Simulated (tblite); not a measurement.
**Run report: C₆H₄F₂, polarizability calculation**

C₆H₄F₂, SMILES Fc1ccccc1F, computed with GFN2-xTB, R-SCC (tblite 0.8.0).

The geometry comes from this level: GFN2-xTB.

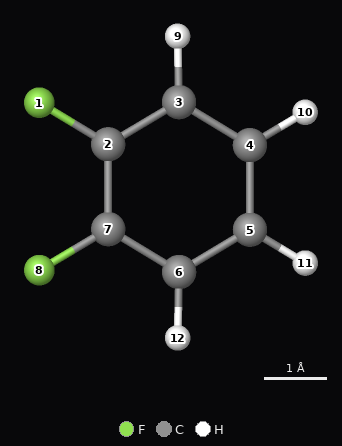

Figure 1. The structure as given in the input (ball-and-stick view, seen at a tilt; atoms are numbered from 1 in the order of the input). Bond lengths as drawn: C–C 1.38 to 1.39 Å, C–F 1.34 Å and C–H 1.08 Å.

The input (script.py):
```python
import json
import numpy as np
from tblite.interface import Calculator
from tblite.library import ffi
from tblite.interface import symbols_to_numbers

symbols = list(map(str, np.loadtxt("input.xyz", skiprows=2, usecols=0, dtype=str, ndmin=1)))
numbers = np.array(symbols_to_numbers(symbols))
positions = np.loadtxt("input.xyz", skiprows=2, usecols=(1, 2, 3), ndmin=2) / 0.52917721

def dipole(field):
    xtb = Calculator("GFN2-xTB", numbers, positions, charge=0, uhf=0)
    xtb.set("verbosity", 0)
    xtb.set("accuracy", 0.01)
    xtb.add("electric-field", ffi.new("double[3]", list(field)))
    return xtb.singlepoint()

F = 0.001  # field step, atomic units
res = dipole([0.0, 0.0, 0.0])
alpha = np.array([(dipole(F * v).get('dipole') - dipole(-F * v).get('dipole')) / (2 * F) for v in np.eye(3)])
print(f"E = {res.get('energy'):.8f} Eh")
print("polarizability tensor (bohr^3)")
for row in alpha:
    print("".join(f"{v:12.4f}" for v in row))
w = np.linalg.eigvalsh((alpha + alpha.T) / 2)
print("principal values", np.round(w, 3), " isotropic %.3f" % w.mean())
out = {k: np.asarray(res.get(k)).tolist() for k in ("energy", "gradient", "charges", "dipole", "orbital-energies", "orbital-occupations")}
out.update(symbols=symbols, positions=(positions * 0.529177210903).tolist(), alpha=alpha.tolist())
json.dump(out, open("results.json", "w"))
```

File input.xyz:
```
12

F      0.549610    -1.266810     2.308710
C      0.281940    -0.626970     1.157580
C      0.959160     0.539510     0.851460
C      0.681870     1.196890    -0.334910
C     -0.265610     0.691690    -1.208840
C     -0.944990    -0.475380    -0.904180
C     -0.669150    -1.133460     0.280690
F     -1.327670    -2.266740     0.578160
H      1.692040     0.915580     1.547050
H      1.209770     2.106680    -0.573950
H     -0.479800     1.205900    -2.132410
H     -1.687170    -0.886880    -1.569360
```

Run on 1 thread of Intel Xeon @ 2.50GHz (Skylake/Cascade Lake), 189 GiB of memory available, shared host.

Launched with:
```bash
python script.py
```

Output:
```
E = -24.33172434 Eh
polarizability tensor (bohr^3)
     34.0689     18.6820     15.4228
     18.6820     46.5398    -13.4898
     15.4228    -13.4898     49.3257
principal values [10.006 58.251 61.677]  isotropic 43.311
```

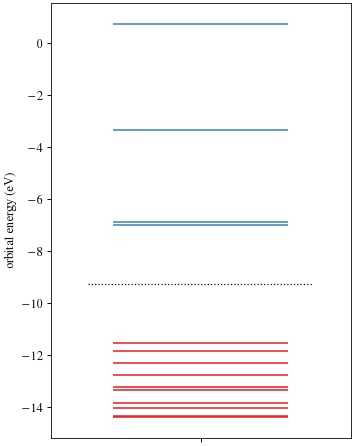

Figure 2. Orbital energies near the frontier; the dotted line parts filled from empty levels, and levels within 0.02 eV of each other stand side by side. Highest filled −11.51 eV, lowest empty −6.97 eV, 4.54 eV apart.

Key numbers:

| quantity | value |
| --- | --- |
| outcome | converged |
| total energy | −24.331724 hartree |
| basis functions | 36 |
| largest force | 0.014 eV/Å |
| HOMO | −11.51 eV |
| LUMO | −6.97 eV |
| dipole moment | 3.70 D |
| wall time | 0.9 s |
| peak memory | 0.067 GiB |
